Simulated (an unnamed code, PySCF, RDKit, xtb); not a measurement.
# C4H4O3S: ranking a sample of isomers, part 2 of 2

Which of a sample of isomers of C4H4O3S is the most stable in the gas at 298.15 K, and what are its properties? The sample is small against all isomers, and the most stable one of this formula need not be in it.

xtb, the unnamed code and PySCF; isolated molecules. The steps go on from the part before.

## Step 12: c753a at CCSD(T)/def2-SVP

Input file input.yaml:

```yaml
basis:
  gaussian:
    orbitals: def2-SVP
crystal:
  periodic: [false, false, false]
  atoms:
    - {symbol: C, position_ang: [-3.303272, 1.420244, -0.143337]}
    - {symbol: C, position_ang: [-2.509631, -0.641038, -0.350713]}
    - {symbol: C, position_ang: [-1.473337, 0.194685, -0.506372]}
    - {symbol: C, position_ang: [-0.031826, 0.017109, -0.787153]}
    - {symbol: O, position_ang: [-4.032712, 2.342799, 0.016821]}
    - {symbol: O, position_ang: [-3.649514, 0.098262, -0.123077]}
    - {symbol: O, position_ang: [-1.955023, 1.486200, -0.378259]}
    - {symbol: S, position_ang: [0.488540, 0.606155, -2.460632]}
    - {symbol: H, position_ang: [-2.601991, -1.722376, -0.373550]}
    - {symbol: H, position_ang: [0.576450, 0.521957, -0.020979]}
    - {symbol: H, position_ang: [0.215819, -1.053096, -0.761490]}
    - {symbol: H, position_ang: [0.197618, 1.908960, -2.240843]}
correlation:
  method: ccsd_t
  frozen_orbitals: {S: 5, O: 1, C: 1, H: 0}
```

Launch:

```sh
$ dft run input.yaml --threads 4 --pin off --max-ram 7830MiB --events-out events.jsonl --progress --plain --runs-dir runs
```

The program printed (excerpt; [...] marks lines left out):

```text
Warning: RAYON_NUM_THREADS=4 ignored (pool sized by the plan → 4); use --threads N
Functional definition: HF
  name "HF"
[...]
1341 factors; integrals over basis functions are off by at most 1.4e-3 eV
[...]
mean field -21102.01747027 eV, -775.4848385712 hartree, gradient 1.1e-6 eV, S^2 0.000000; 0 other end points of the search recorded, 0 dependent functions left out
12 core orbitals not correlated: weight in the atoms' cores, before any rotation towards them, 1.000 or more for the frozen orbitals, at most 0.000 for the correlated occupied ones
reference -21102.01747027 eV, -775.4848385712 hartree; 22, 22 occupied and 102, 102 virtual orbitals, 1341 factors
second order -32.31926505 eV of doubles, -0.00000000 eV of singles
cycle   1  -32.33498613 eV  change   -1.6e-2 eV  update   1.5e-1
[...]
cycle  10  -33.46209628 eV  change   -2.5e-5 eV  update   1.6e-5
perturbative correction -1.19690943 eV, -0.0439856104 hartree
Total energy: -21136.67647598 eV, -776.7585335383 hartree
```

Wall time 25 s (4 threads of Arm Neoverse V1, shared host); peak memory 1.1 GiB.

For c053a the log finds that unrestricted Hartree-Fock orbitals lie lower, a sign to watch the closed-shell reference there.

## Step 13: Free energies and the winner

Energies in kcal/mol from c771a; G adds the thermal terms to the CCSD(T)/def2-SVP + MP2/def2-TZVPP - MP2/def2-SVP energy. The columns left of the relaxed level are at the tight-binding geometries.

```csv
label,SMILES,spin,GFN2-xTB,HF/STO-3G,r2SCAN-D4/def2-SVP,B3LYP/def2-SVP,HF/def2-SVP,MP2/def2-SVP,CCSD(T)/def2-SVP + MP2/def2-TZVPP - MP2/def2-SVP,G,share at equilibrium,T1
c771a,Cc1oc(=O)sc1O,singlet,0.0,0.0,0.0,0.0,0.0,0.0,0.0,0.0,82.2 %,0.016
c753a,O=c1occ(CS)o1,singlet,-1.2,-0.7,2.5,0.3,-6.0,0.5,1.8,0.9,17.7 %,0.015
c053a,CSc1coc(=O)o1,singlet,1.9,-7.4,7.1,4.1,0.3,4.9,4.2,4.2,0.1 %,0.015
```

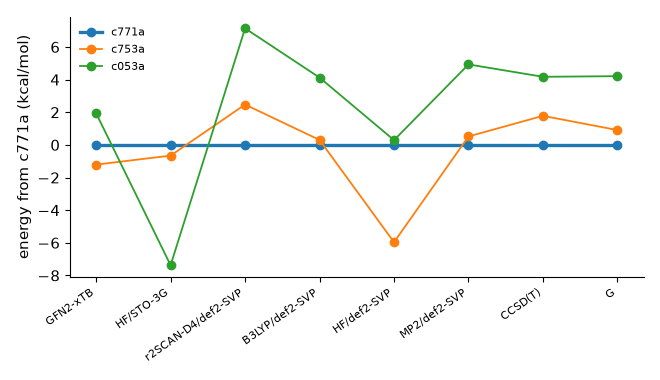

The finalists at each level, measured from c771a.

Lowest found: c771a, `Cc1oc(=O)sc1O`, a singlet. Bond lengths: C1–C2 1.486 Å, C2–C4 1.347 Å, C2–O5 1.382 Å, C3–O5 1.363 Å, C3–O6 1.191 Å, C4–O7 1.352 Å, C3–S8 1.806 Å, C4–S8 1.785 Å, C1–H9 1.102 Å, C1–H10 1.103 Å, C1–H11 1.098 Å, O7–H12 0.969 Å. Some angles: C1–C2–C4 129.5°, C1–C2–O5 116.1°, C4–C2–O5 114.4°, C2–C4–O7 125.8°, C2–C4–S8 111.3°, O7–C4–S8 122.7°, C2–O5–C3 115.6°, O5–C3–O6 123.9°, O5–C3–S8 109.3°, O6–C3–S8 126.8°.

```xyz
12

C    -1.8371    0.5971    0.5534
C    -0.8686    0.7970   -0.5560
C     0.7538   -0.1143   -1.9453
C    -0.5822    1.9138   -1.2517
O    -0.1313   -0.3109   -0.9277
O     1.4476   -0.9709   -2.3973
O    -1.0950    3.1435   -1.0192
S     0.6944    1.6154   -2.4625
H    -2.5582   -0.1999    0.3076
H    -1.3193    0.3003    1.4809
H    -2.3833    1.5310    0.7396
H    -1.4744    3.5045   -1.8346
```

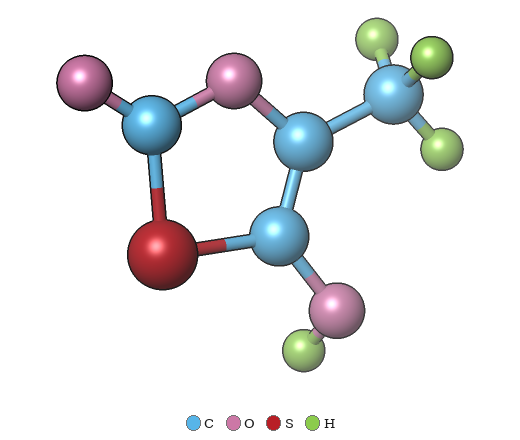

The lowest structure found, seen from a chosen angle (carbon blue, oxygen pink, sulfur red, hydrogen green).

## Step 14: Density, orbitals and dipole (PBE0/def2-SVPD)

Input file input.yaml:

```yaml
crystal:
  periodic: [false, false, false]
  atoms:
    - {symbol: C, position_ang: [-1.837146, 0.597084, 0.553446]}
    - {symbol: C, position_ang: [-0.868614, 0.797024, -0.556035]}
    - {symbol: C, position_ang: [0.753820, -0.114334, -1.945265]}
    - {symbol: C, position_ang: [-0.582180, 1.913798, -1.251706]}
    - {symbol: O, position_ang: [-0.131292, -0.310914, -0.927664]}
    - {symbol: O, position_ang: [1.447640, -0.970941, -2.397329]}
    - {symbol: O, position_ang: [-1.094991, 3.143515, -1.019171]}
    - {symbol: S, position_ang: [0.694371, 1.615388, -2.462529]}
    - {symbol: H, position_ang: [-2.558224, -0.199864, 0.307639]}
    - {symbol: H, position_ang: [-1.319345, 0.300276, 1.480875]}
    - {symbol: H, position_ang: [-2.383252, 1.530991, 0.739555]}
    - {symbol: H, position_ang: [-1.474363, 3.504504, -1.834620]}
basis:
  gaussian:
    orbitals: def2-SVPD
hamiltonian:
  xc: pbe0
output: {forces: true, orbitals: {seedname: orbitals}}
```

Launch:

```sh
$ dft run input.yaml --threads 4 --pin off --max-ram 7830MiB --events-out events.jsonl --progress --plain --runs-dir runs
```

The program printed (excerpt; [...] marks lines left out):

```text
Warning: RAYON_NUM_THREADS=4 ignored (pool sized by the plan → 4); use --threads N
Functional definition: PBE0
  name "PBE0"
[...]
1762 factors; their error is unknown
[...]
mean field -21163.95752257 eV, -777.7610935087 hartree, gradient 4.6e-5 eV, S^2 0.000000; 0 other end points of the search recorded, 0 dependent functions left out
[...]
reference -21163.95756647 eV, -777.7610951222 hartree; 34, 34 occupied and 174, 174 virtual orbitals, 1762 factors
[...]
Atom 7 at     0.694371     1.615388    -2.462529 Å, force    -0.211148    -0.282013     0.321742 eV/Å
Atom 8 at    -2.558224    -0.199864     0.307639 Å, force     0.058219     0.064769    -0.003755 eV/Å
Atom 9 at    -1.319345     0.300276     1.480875 Å, force    -0.022950     0.029373    -0.080972 eV/Å
Atom 10 at    -2.383252     1.530991     0.739555 Å, force     0.049451    -0.065642    -0.028931 eV/Å
Atom 11 at    -1.474363     3.504504    -1.834620 Å, force     0.074008    -0.047083     0.243709 eV/Å
Dipole moment:    -0.671533     0.587211     0.160805 e Å
```

It took 5.4 s on 4 threads of Arm Neoverse V1, shared host; peak memory 0.7 GiB.

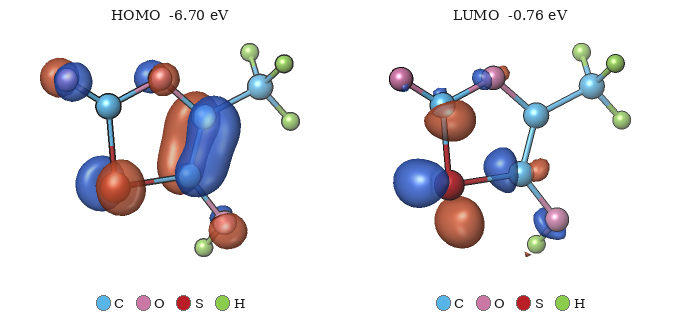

Frontier orbitals of this run, surfaces at ±0.2 Å^-3/2.

## Step 15: Electronic excitations (TD-PBE0/def2-SVPD)

An in-house driver calls PySCF's response routines at TD-PBE0/def2-SVPD; it has no typed input.

The program printed:

```text
coarse grid: 11712 points
cycle   1  E = -777.4637156080  dE =  1.578e+00  |g| = 9.869e-01  |ddm| = 5.927e+00
cycle   2  E = -776.8092449689  dE =  6.545e-01  |g| = 2.076e+00  |ddm| = 3.657e+00
cycle   3  E = -777.6375591990  dE = -8.283e-01  |g| = 2.849e-01  |ddm| = 2.874e+00
cycle   4  E = -777.6519917249  dE = -1.443e-02  |g| = 1.213e-01  |ddm| = 4.354e-01
cycle   5  E = -777.6546123691  dE = -2.621e-03  |g| = 2.645e-02  |ddm| = 1.681e-01
cycle   6  E = -777.6547559917  dE = -1.436e-04  |g| = 1.182e-02  |ddm| = 6.660e-02
cycle   7  E = -777.6547850254  dE = -2.903e-05  |g| = 3.735e-03  |ddm| = 2.600e-02
cycle   8  E = -777.6547884735  dE = -3.448e-06  |g| = 9.267e-04  |ddm| = 7.644e-03
final grid: 111696 points
cycle   9  E = -777.7610741734  dE = -1.510e-05  |g| = 1.321e-02  |ddm| = 1.215e-01
cycle  10  E = -777.7610228179  dE =  5.136e-05  |g| = 2.093e-02  |ddm| = 4.243e-02
cycle  11  E = -777.7611072907  dE = -8.447e-05  |g| = 2.712e-03  |ddm| = 2.826e-02
cycle  12  E = -777.7611087938  dE = -1.503e-06  |g| = 4.847e-04  |ddm| = 3.736e-03
cycle  13  E = -777.7611088368  dE = -4.293e-08  |g| = 1.089e-04  |ddm| = 9.873e-04
cycle  14  E = -777.7611088391  dE = -2.324e-09  |g| = 4.424e-05  |ddm| = 2.460e-04
cycle  15  E = -777.7611088396  dE = -4.641e-10  |g| = 1.715e-05  |ddm| = 1.257e-04
converged SCF energy = -777.7611088396

Static polarisability (au): isotropic 77.702, principal 51.402 88.723 92.980

Singlet excitations
state   eV       nm        f      main configurations
  1   4.5175    274.5   0.00240   H->L 0.93
  2   5.3408    232.1   0.07021   H->L+1 0.86
  3   5.6043    221.2   0.00461   H->L+2 0.60, H->L+3 0.31
  4   6.1354    202.1   0.00298   H-1->L+1 0.76, H-1->L 0.09
  5   6.1717    200.9   0.16863   H->L+3 0.62, H->L+2 0.28
  6   6.4248    193.0   0.00212   H->L+4 0.69, H->L+5 0.12, H-2->L 0.10
  7   6.5578    189.1   0.00116   H-2->L 0.43, H->L+4 0.25, H-1->L 0.20
  8   6.7167    184.6   0.00524   H->L+5 0.78

Triplet excitations (Tamm-Dancoff, eV): 3.9271 4.2664 4.5055
```

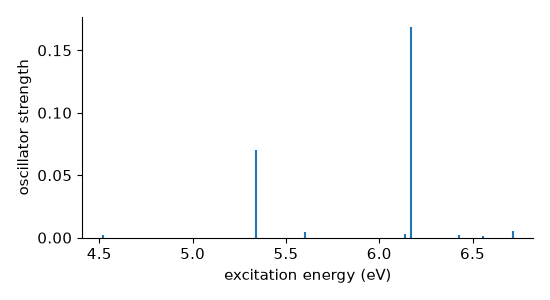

Vertical excitations as sticks.

The roots found:

```csv
excited state,energy (eV),strength
1,4.518,0.0024
2,5.341,0.0702
3,5.604,0.0046
4,6.135,0.0030
5,6.172,0.1686
6,6.425,0.0021
7,6.558,0.0012
8,6.717,0.0052
```

## Step 16: NMR shieldings (GIAO PBE0/pcSseg-1)

An in-house driver calls PySCF's response routines at GIAO PBE0/pcSseg-1; it has no typed input.

The program printed:

```text
coarse grid: 11712 points
cycle   1  E = -777.7950534074  dE =  1.648e+00  |g| = 1.037e+00  |ddm| = 3.477e+00
cycle   2  E = -777.1236548231  dE =  6.714e-01  |g| = 2.138e+00  |ddm| = 2.268e+00
cycle   3  E = -777.9756693351  dE = -8.520e-01  |g| = 3.082e-01  |ddm| = 1.777e+00
cycle   4  E = -777.9918887601  dE = -1.622e-02  |g| = 1.281e-01  |ddm| = 3.089e-01
cycle   5  E = -777.9945546620  dE = -2.666e-03  |g| = 2.997e-02  |ddm| = 9.287e-02
cycle   6  E = -777.9947196672  dE = -1.650e-04  |g| = 1.372e-02  |ddm| = 3.682e-02
cycle   7  E = -777.9947564548  dE = -3.679e-05  |g| = 4.186e-03  |ddm| = 1.464e-02
cycle   8  E = -777.9947605154  dE = -4.061e-06  |g| = 1.038e-03  |ddm| = 4.512e-03
final grid: 111696 points
cycle   9  E = -778.0757502220  dE = -1.323e-05  |g| = 1.448e-02  |ddm| = 2.395e-02
cycle  10  E = -778.0756917057  dE =  5.852e-05  |g| = 2.292e-02  |ddm| = 2.429e-02
cycle  11  E = -778.0757868385  dE = -9.513e-05  |g| = 2.958e-03  |ddm| = 1.587e-02
cycle  12  E = -778.0757885099  dE = -1.671e-06  |g| = 4.844e-04  |ddm| = 2.196e-03
cycle  13  E = -778.0757885494  dE = -3.954e-08  |g| = 1.279e-04  |ddm| = 4.123e-04
cycle  14  E = -778.0757885524  dE = -2.995e-09  |g| = 4.862e-05  |ddm| = 1.510e-04
cycle  15  E = -778.0757885530  dE = -5.343e-10  |g| = 1.806e-05  |ddm| = 6.508e-05
converged SCF energy = -778.0757885530

GIAO shielding tensors (ppm)
atom      isotropic    diamagn.    paramagn.     s11        s22        s33       span
  0 C      172.789     244.303     -71.514    157.324    175.184    185.860     28.536
  1 C       47.592     251.449    -203.857    -28.147     79.304     91.619    119.766
  2 C       17.452     247.579    -230.127    -80.063     38.183     94.235    174.298
  3 C       42.508     259.358    -216.850    -25.117     70.272     82.370    107.487
  4 O       41.932     403.951    -362.019   -106.500    102.001    130.295    236.794
  5 O      -83.892     395.762    -479.654   -352.884   -144.248    245.456    598.340
  6 O      253.632     384.141    -130.509    210.657    247.261    302.978     92.321
  7 S      367.274    1054.284    -687.011    144.054    470.834    486.934    342.880
  8 H       29.244      27.124       2.119     24.792     26.848     36.090     11.298
  9 H       29.193      28.626       0.567     24.745     26.684     36.151     11.405
 10 H       28.784      27.314       1.470     23.876     28.788     33.688      9.812
 11 H       28.814      28.482       0.332     20.153     25.900     40.391     20.238
```

Isotropic shieldings, averaged over atoms that the bond graph makes equivalent (absolute, not shifts):

```csv
atoms,shielding (ppm)
C1,172.8
C2,47.6
C3,17.5
C4,42.5
O5,41.9
O6,-83.9
O7,253.6
S8,367.3
"H9, H10, H11",29.07
H12,28.81
```

## Step 17: The cation at the same geometry (PBE0/def2-SVPD)

Changes to input.yaml since step 14:

```diff
@@ -1 +1,3 @@
+basis:
+  gaussian: {orbitals: def2-SVPD}
 crystal:
@@ -15,7 +17,4 @@
     - {symbol: H, position_ang: [-1.474363, 3.504504, -1.834620]}
-basis:
-  gaussian:
-    orbitals: def2-SVPD
-hamiltonian:
-  xc: pbe0
-output: {forces: true, orbitals: {seedname: orbitals}}
+total_charge: 1
+magnetization: {spin_polarized: true, initial_magnetization: 1}
+hamiltonian: {xc: pbe0}
```

Launch:

```sh
$ dft run input.yaml --threads 4 --pin off --max-ram 7830MiB --events-out events.jsonl --progress --plain --runs-dir runs
```

The program printed (excerpt; [...] marks lines left out):

```text
Warning: RAYON_NUM_THREADS=4 ignored (pool sized by the plan → 4); use --threads N
[... 2 set-up lines as earlier in the session ...]
[...]
1762 factors; their error is unknown
[...]
mean field -21155.32207421 eV, -777.4437466348 hartree, gradient 4.5e-5 eV, S^2 0.757014; 0 other end points of the search recorded, 0 dependent functions left out
reference -21155.32212239 eV, -777.4437484053 hartree; 34, 33 occupied and 174, 175 virtual orbitals, 1762 factors
Total energy: -21155.32212239 eV, -777.4437484053 hartree
```

Run time: 8.7 s. Hardware: 4 threads of Arm Neoverse V1, shared host; peak memory 0.89 GiB.

Difference from the parent: 8.64 eV.

## Step 18: The anion at the same geometry (PBE0/def2-SVPD)

Changes to input.yaml since step 17:

```diff
@@ -1,3 +1 @@
-basis:
-  gaussian: {orbitals: def2-SVPD}
 crystal:
@@ -17,4 +15,12 @@
     - {symbol: H, position_ang: [-1.474363, 3.504504, -1.834620]}
-total_charge: 1
-magnetization: {spin_polarized: true, initial_magnetization: 1}
-hamiltonian: {xc: pbe0}
+basis:
+  gaussian:
+    orbitals: def2-SVPD
+total_charge: -1
+magnetization:
+  spin_polarized: true
+  initial_magnetization: 1
+hamiltonian:
+  xc: pbe0
+scf:
+  lower_state_search: "off"
```

Launch:

```sh
$ dft run input.yaml --threads 4 --pin off --max-ram 7830MiB --events-out events.jsonl --progress --plain --runs-dir runs
```

The program printed (excerpt; [...] marks lines left out):

```text
Warning: RAYON_NUM_THREADS=4 ignored (pool sized by the plan → 4); use --threads N
[... 2 set-up lines as earlier in the session ...]
[...]
1762 factors; their error is unknown
[...]
mean field -21163.35892545 eV, -777.7390954705 hartree, gradient 7.9e-6 eV, S^2 0.751305; 0 other end points of the search recorded, 0 dependent functions left out
reference -21163.35896907 eV, -777.7390970734 hartree; 35, 34 occupied and 173, 174 virtual orbitals, 1762 factors
Total energy: -21163.35896907 eV, -777.7390970734 hartree
Checks for a lower state left out: stability, starts, cluster_reference, orbital_swaps, neighbouring_geometries, increment
```

Run time: 6.3 s. Hardware: 4 threads of Arm Neoverse V1, shared host; peak memory 0.82 GiB.

Parent less the species with the added electron: -0.60 eV. The extra electron isn't bound at this geometry, so the number measures the basis, not the molecule.

## Step 19: The triplet at the same geometry (PBE0/def2-SVPD)

Changes to input.yaml since step 18:

```diff
@@ -18,9 +18,6 @@
     orbitals: def2-SVPD
-total_charge: -1
 magnetization:
   spin_polarized: true
-  initial_magnetization: 1
+  initial_magnetization: 2
 hamiltonian:
   xc: pbe0
-scf:
-  lower_state_search: "off"
```

Launch:

```sh
$ dft run input.yaml --threads 4 --pin off --max-ram 7830MiB --events-out events.jsonl --progress --plain --runs-dir runs
```

The program printed (excerpt; [...] marks lines left out):

```text
Warning: RAYON_NUM_THREADS=4 ignored (pool sized by the plan → 4); use --threads N
[... 2 set-up lines as earlier in the session ...]
[...]
1762 factors; their error is unknown
[...]
mean field -21160.03396842 eV, -777.6169055534 hartree, gradient 3.0e-5 eV, S^2 2.011021; 4 other end points of the search recorded, 0 dependent functions left out
reference -21160.03401249 eV, -777.6169071727 hartree; 35, 33 occupied and 173, 175 virtual orbitals, 1762 factors
Total energy: -21160.03401249 eV, -777.6169071727 hartree
```

Wall time 15 s (4 threads of Arm Neoverse V1, shared host); peak memory 0.96 GiB.

It lies 3.92 eV above the singlet.

## Step 20: What came out

What follows sums up all 2 parts.

```
                                           quantity                                                                               value
                             lowest structure found                                                              Cc1oc(=O)sc1O, singlet
                                      next finalist                                    O=c1occ(CS)o1, singlet, 0.9 kcal/mol higher in G
          share at equilibrium, among the finalists                                                                              82.2 %
                                             funnel  21 starts, 20 minima at GFN2-xTB, 7 screening runs, 1 rescued, 3 relaxed, 3 ranked
                     dipole moment (PBE0/def2-SVPD)                                                                              4.35 D
                       HOMO energy (PBE0/def2-SVPD)                                                                            -6.70 eV
                       LUMO energy (PBE0/def2-SVPD)                                                                            -0.76 eV
                     HOMO–LUMO gap (PBE0/def2-SVPD)                                                                             5.94 eV
              lowest excitation (TD-PBE0/def2-SVPD)                                                                 4.52 eV (f = 0.002)
       strongest of the states computed, same level                                                                 6.17 eV (f = 0.169)
lowest triplet excitation, same level, Tamm-Dancoff                                                                             3.93 eV
                         vertical ionisation energy                                                                             8.64 eV
                         vertical electron affinity                                  -0.60 eV (unbound: the value depends on the basis)
                      vertical triplet less singlet                                                                            +3.92 eV
```

What this shows: `Cc1oc(=O)sc1O` comes out lowest. Its margin of 0.9 kcal/mol is inside the likely error of CCSD(T)/def2-SVP + MP2/def2-TZVPP - MP2/def2-SVP with harmonic terms (about 1.5 kcal/mol), so the order of the first two is not settled. r2SCAN-D4/def2-SVP, B3LYP/def2-SVP and MP2/def2-SVP already put its bonding pattern lowest among the structures in one piece; GFN2-xTB and HF/def2-SVP favour the singlet O=c1occ(CS)o1; HF/STO-3G favours the singlet CSc1coc(=O)o1. Lowest found is not proven lowest: the search is finite, and each finalist counts with one conformer. Only 14 drawn patterns were tried, so whole families of isomers are missing, and the result ranks this sample alone. The lowest isomer need not be the one that is made and kept in a bottle, which depends on barriers.
